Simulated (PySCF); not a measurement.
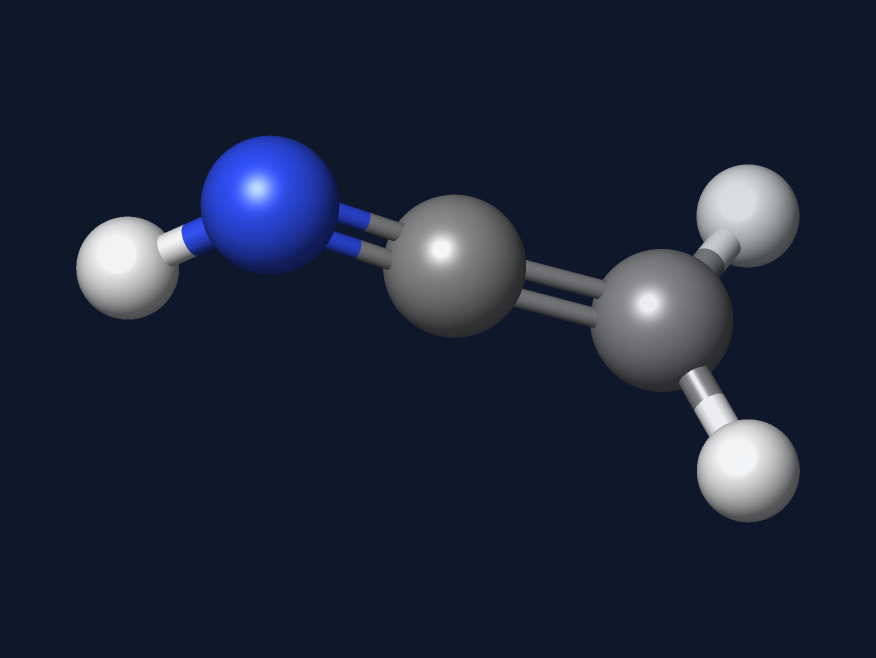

Ball-and-stick drawing of a structure. Multiple sticks mark multiple bonds (one Kekulé form). Colours: carbon grey, nitrogen blue, hydrogen white.

The geometry was computed by an optimisation with PBE0-D3(BJ)/def2-SVP. No frequency run is at hand to confirm it as a minimum.

What is the molecular formula?

C₂H₃N, 6 atoms: 2 carbon, 3 hydrogen and 1 nitrogen.

Count the bonded pairs by element.

2 C–H, 1 C–C, 1 C–N, 1 N–H.

How many atoms are distinct by symmetry?

5: 1 C, 1 C, 1 N, 2 H, 1 H.

Which point group does it belong to?

Cs.

The PBE0-D3(BJ)/def2-SVP geometry optimisation behind this (6 atoms in its input) took 7.8 s (wall time) on one thread of Arm Neoverse N1, with a peak memory of 0.26 GiB. The host was shared with other jobs.
